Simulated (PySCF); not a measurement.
C₂H₁₀OSi₂ (SMILES CC([SiH3])O[SiH3])

Input file:

```
{"job": {"kind": "nmr", "xc": "PBE0", "basis": "pcSseg-1"}, "charge": 0, "multiplicity": 1}
C     -0.286374     0.388289    -0.001222
Si    -2.115723    -0.041305     0.318858
O      0.454417    -0.697699     0.536816
Si     2.071392    -0.649374     0.941309
C      0.033474     0.617429    -1.469303
H     -0.055624     1.315900     0.563191
H     -2.996300     1.071696    -0.159057
H     -2.466939    -1.289727    -0.422399
H     -2.336464    -0.245940     1.780640
H      2.317909    -1.795727     1.856982
H      2.961402    -0.776236    -0.254252
H      2.378475     0.647517     1.625441
H     -0.562271     1.448355    -1.877690
H     -0.179859    -0.286248    -2.061156
H      1.097917     0.868336    -1.612564
```

Command:

```sh
OMP_NUM_THREADS=1 python cluster_run.py task.json out
```

Geometry: PBE0-D3(BJ)/def2-SVP.

The calculation used PySCF, PBE0/pcSseg-1, SCF density, gas phase, non-relativistic.

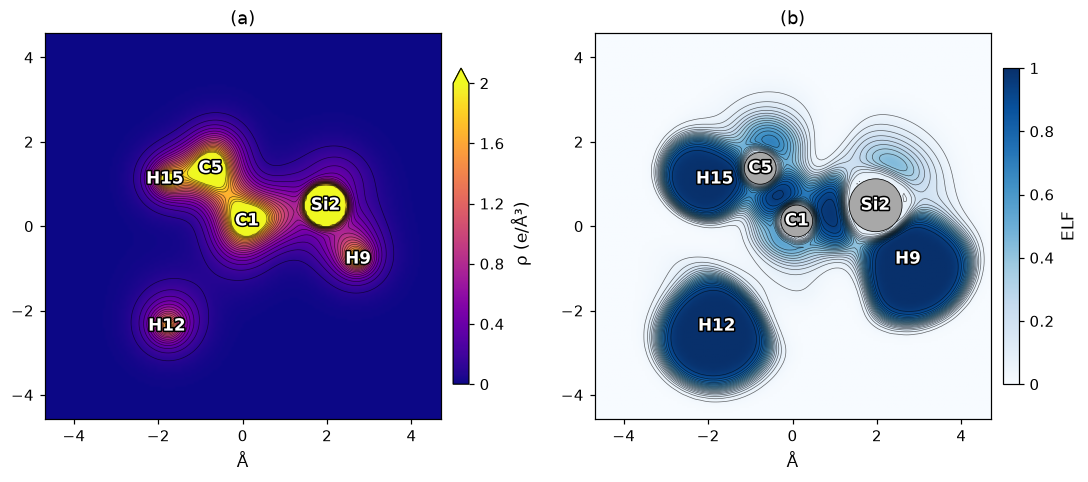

Figure 1. (a) electron density; (b) ELF on the plane of atoms C1, Si2 and H9. Grey discs cover the atomic cores in the ELF map.

### What do the fields say about this system?

The plane passes through C, Si and H nuclei. C–C (1.52 Å): the density is about 1.7 e/Å³ at the midpoint; the ELF peaks at about 0.95 between the atoms; a covalent bond. C–Si (1.91 Å): the density is about 0.95 e/Å³ at the midpoint; the ELF peaks at about 1 between the atoms (a covalent bond). C–H (1.10 Å): ρ at the midpoint is about 1.9 e/Å³; the ELF climbs to about 1 towards the hydrogen, as it does in any bond to H: an ordinary covalent bond to hydrogen. Si–H (1.49 Å): the density is about 0.77 e/Å³ at the midpoint; the ELF climbs to about 1 towards the hydrogen.

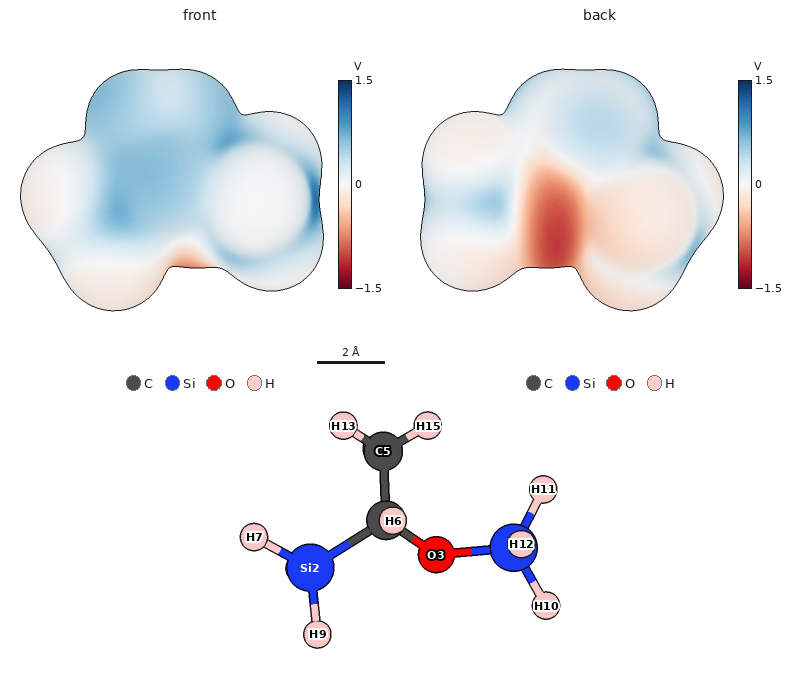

Figure 2. The molecular electrostatic potential painted on the density surface at 0.001 e/bohr³, seen from the front and from behind; red is negative and blue positive. The bare structure is drawn below in the same view.

### Where is the surface potential most negative and most positive?

The most negative region (about −1.0 V) lies over O3, the most positive (about +1.0 V) over Si4. O3 is a likely acceptor of a hydrogen bond.

Run time: the PBE0/pcSseg-1 NMR shielding run behind this (15 atoms in its input) took 19 s of wall time on one thread of Intel Xeon Platinum 8488C, with a peak memory of 0.86 GiB. The host was shared with other jobs.
